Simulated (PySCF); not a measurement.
**C4H10O: spin–spin coupling calculation**

The run: spin–spin coupling calculation of C4H10O, SMILES CCCCO. Method and program: B3LYP/pcSseg-1 H:pcJ-1 indirect spin-spin coupling, non-relativistic, gas phase (PySCF 2.14.0).

The geometry comes from this level: PBE0-D3(BJ)/def2-SVP.

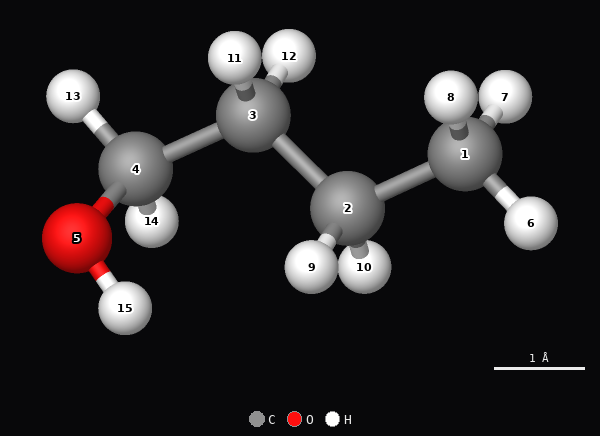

*The input geometry (ball-and-stick view, seen at a tilt; atoms are numbered from 1 in the order of the input).*

## Input
```
{"job": {"xc": "B3LYP", "basis": {"default": "pcSseg-1", "H": "pcJ-1"}, "nuclei": ["H", "F", "P", "Si", "B"], "kind": "j"}, "charge": 0, "multiplicity": 1}
C      2.061389    -0.082077    -0.276964
C      0.566026    -0.191658    -0.526664
C     -0.280403     0.417050     0.583366
C     -1.778450     0.317411     0.339700
O     -2.247946    -1.003977     0.277951
H      2.645106    -0.534322    -1.093055
H      2.373574     0.970795    -0.186711
H      2.345691    -0.590121     0.658386
H      0.298514    -1.257538    -0.642081
H      0.312410     0.294738    -1.486541
H     -0.045447    -0.081337     1.540062
H     -0.013699     1.481512     0.709108
H     -2.319942     0.798295     1.169679
H     -2.041730     0.884485    -0.578179
H     -1.879507    -1.415264    -0.509968
```

The first line tells a small driver script what to run in PySCF; the rest is the geometry in Å.

Run on 1 CPU thread, shared host.

Run as:
```bash
OMP_NUM_THREADS=1 python <driver script> task.json out
```

## The program's output
```
coarse grid: 11632 points
cycle   1  E = -233.5057775467  dE =  2.963e-01  |g| = 7.242e-01  |ddm| = 2.716e+00
cycle   2  E = -233.3968250332  dE =  1.090e-01  |g| = 1.057e+00  |ddm| = 1.529e+00
cycle   3  E = -233.6099717562  dE = -2.131e-01  |g| = 8.936e-02  |ddm| = 1.021e+00
cycle   4  E = -233.6112575544  dE = -1.286e-03  |g| = 4.015e-02  |ddm| = 9.103e-02
cycle   5  E = -233.6116328130  dE = -3.753e-04  |g| = 6.279e-03  |ddm| = 3.584e-02
cycle   6  E = -233.6116409953  dE = -8.182e-06  |g| = 1.691e-03  |ddm| = 6.717e-03
final grid: 109760 points
cycle   7  E = -233.6626498042  dE = -3.837e-05  |g| = 6.366e-03  |ddm| = 1.839e-02
cycle   8  E = -233.6626422928  dE =  7.511e-06  |g| = 8.443e-03  |ddm| = 1.140e-02
cycle   9  E = -233.6626598409  dE = -1.755e-05  |g| = 6.023e-04  |ddm| = 6.732e-03
cycle  10  E = -233.6626598938  dE = -5.289e-08  |g| = 2.745e-04  |ddm| = 6.838e-04
cycle  11  E = -233.6626599068  dE = -1.296e-08  |g| = 3.563e-05  |ddm| = 1.997e-04
cycle  12  E = -233.6626599070  dE = -2.377e-10  |g| = 1.442e-05  |ddm| = 3.584e-05
```

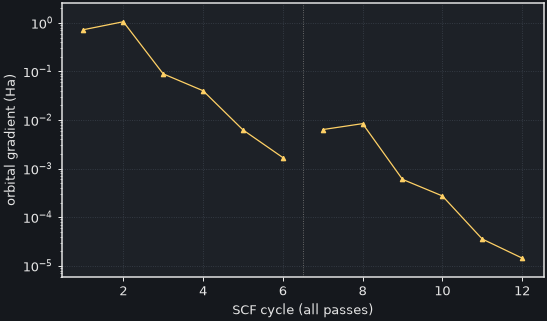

*Convergence of the self-consistent field: orbital gradient against the SCF cycle. The dotted line marks the change from a coarse to the final integration grid.*

The first 6 cycles use a coarse grid, the final grid takes over at cycle 7, and the field converges after 12 cycles in all.

```
converged SCF energy = -233.6626599070

Indirect spin-spin couplings (Hz)
  i      j    bonds     total        FC       PSO       DSO        SD
  5 H    6 H    2    -14.153   -13.995     2.452    -2.610         -
  5 H    7 H    2    -14.308   -14.148     2.447    -2.607         -
  5 H    8 H    3      3.868     3.981     0.314    -0.427         -
  5 H    9 H    3      3.685     3.816     0.363    -0.494         -
  5 H   10 H    4     -0.543    -0.312     1.235    -1.465         -
  5 H   11 H    4     -0.496    -0.261     1.258    -1.492         -
  5 H   12 H    5      0.294     0.466     1.062    -1.234         -
  5 H   13 H    5     -0.242    -0.120     0.718    -0.839         -
  6 H    7 H    2    -13.987   -13.848     2.361    -2.500         -
  6 H    8 H    3     15.977    16.390     2.366    -2.779         -
  6 H    9 H    3      4.346     4.480     0.429    -0.563         -
  6 H   10 H    4     -0.367    -0.242     0.384    -0.510         -
  6 H   11 H    4     -0.150    -0.308    -1.065     1.223         -
  6 H   14 H    6     -0.245    -0.129     0.664    -0.780         -
  7 H    8 H    3      4.302     4.415     0.361    -0.474         -
  7 H    9 H    3     16.128    16.550     2.388    -2.810         -
  7 H   11 H    4     -0.385    -0.258     0.379    -0.506         -
  7 H   12 H    5     -0.185    -0.066     0.731    -0.850         -
  8 H    9 H    2    -13.636   -13.657     1.824    -1.802         -
  8 H   10 H    3      4.403     4.464     0.200    -0.262         -
  8 H   11 H    3     15.279    15.684     2.319    -2.724         -
  8 H   12 H    4     -0.970    -0.669     1.386    -1.686         -
  8 H   13 H    4     -0.407    -0.255     0.434    -0.586         -
  9 H   10 H    3     14.249    14.651     2.330    -2.732         -
  9 H   11 H    3      3.909     3.995     0.322    -0.408         -
  9 H   12 H    4     -0.543    -0.294     1.245    -1.494         -
  9 H   14 H    5      0.251     0.101    -0.907     1.057         -
 10 H   11 H    2    -14.933   -14.943     1.874    -1.864         -
 10 H   12 H    3      4.527     4.582     0.172    -0.227         -
 10 H   13 H    3     13.063    13.500     2.318    -2.755         -
 10 H   14 H    4     -0.505    -0.225     0.834    -1.115         -
 11 H   12 H    3      2.768     2.812     0.119    -0.162         -
 11 H   13 H    3      1.746     1.777     0.190    -0.220         -
 11 H   14 H    4     -0.974    -0.599     1.610    -1.985         -
 12 H   13 H    2    -13.819   -13.692     1.814    -1.941         -
 12 H   14 H    3     16.903    17.477     4.004    -4.578         -
 13 H   14 H    3      2.810     2.981     0.513    -0.684         -
```

## Summary

```tsv
quantity	value
outcome	converged
total energy	−233.662660 hartree
HOMO	−7.45 eV
LUMO	0.96 eV
dipole moment	1.71 D
wall time	16 s
peak memory	0.86 GiB
```

Hardware used: one thread of Arm Neoverse V2. The machine was shared with other jobs.
